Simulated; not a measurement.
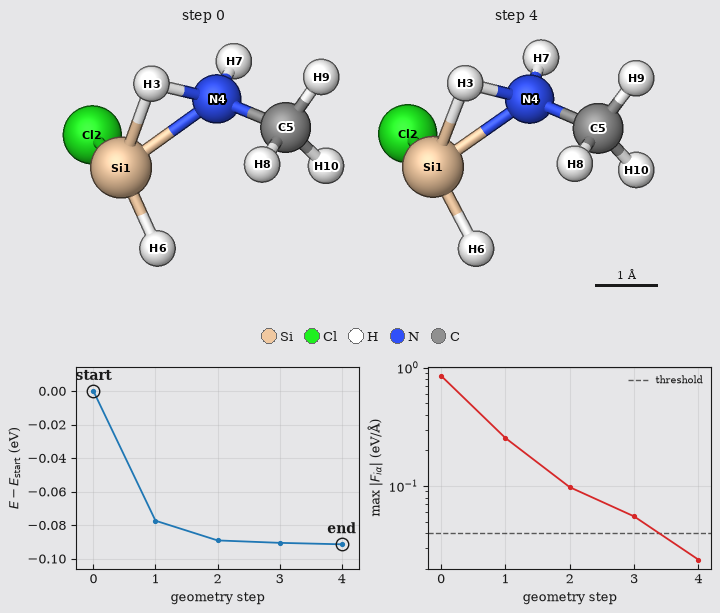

First and last geometry of a constrained relaxation of CH6ClNSi, with the history of the run. The picture is a ball-and-stick view, seen from a free direction.

The reaction that was planned forms Si1–H3, Si1–N4 and breaks H3–N4 (atoms numbered from 1 in input order).

Theory: RKS PBE0-D4/def2-SVP.

The input:
```yaml
crystal:
  periodic: [false, false, false]
  atoms:
    - {symbol: Si, position_ang: [-0.734000, -0.274600, -1.505100]}
    - {symbol: Cl, position_ang: [0.386000, 0.720000, -2.935700]}
    - {symbol: H, position_ang: [-1.187400, 0.800900, -0.254500]}
    - {symbol: N, position_ang: [0.009700, 0.554000, 0.088700]}
    - {symbol: C, position_ang: [0.195900, -0.211800, 1.300000]}
    - {symbol: H, position_ang: [-0.087600, -1.590700, -1.502800]}
    - {symbol: H, position_ang: [0.714900, 1.276000, -0.024400]}
    - {symbol: H, position_ang: [-0.627400, -0.921500, 1.376300]}
    - {symbol: H, position_ang: [0.198700, 0.424400, 2.188700]}
    - {symbol: H, position_ang: [1.131100, -0.776600, 1.268800]}
basis:
  gaussian: {orbitals: def2-SVP}
hamiltonian: {xc: pbe0, dispersion: d4}
relax: {f_tol: 0.04, max_steps: 150, escape_saddle: false, constraints: [{distance: [0, 2]}, {distance: [0, 3]}, {distance: [2, 3]}]}
```

Command:
```bash
dft run in.yaml --threads 4 --pin off --events-out ev --progress --plain --max-ram 9574MiB
```

Did the run converge, and what did it change?

It converged. The atom that moves furthest after the best rigid fit is H7 (0.11 Å). Largest moves by element: H 0.11 Å, Cl 0.07 Å, Si 0.03 Å, C 0.02 Å, N 0.01 Å. Some distances before and after: Si1–H6 1.466 → 1.525 Å, Si1–Cl2 2.071 → 2.126 Å, C5–H10 1.093 → 1.103 Å, N4–H7 1.016 → 1.020 Å. Among the angles between lasting bonds that change: H3–N4–H7 119.1° → 113.0°, C5–N4–H7 112.4° → 117.9°, H3–Si1–H6 132.8° → 128.5°. Over 4 geometry steps the energy falls by 0.091 eV. The largest force component left free by the constraints goes from 0.86 to 0.024 eV/Å. The run took 8.6 s on 4 threads of Arm Neoverse V1, on a shared host.

```
step  E − E(0), eV  largest force component, eV/Å
   0        0.0000                         0.8563
   1       -0.0773                         0.2550
   2       -0.0891                         0.0979
   3       -0.0905                         0.0555
   4       -0.0914                         0.0239
```
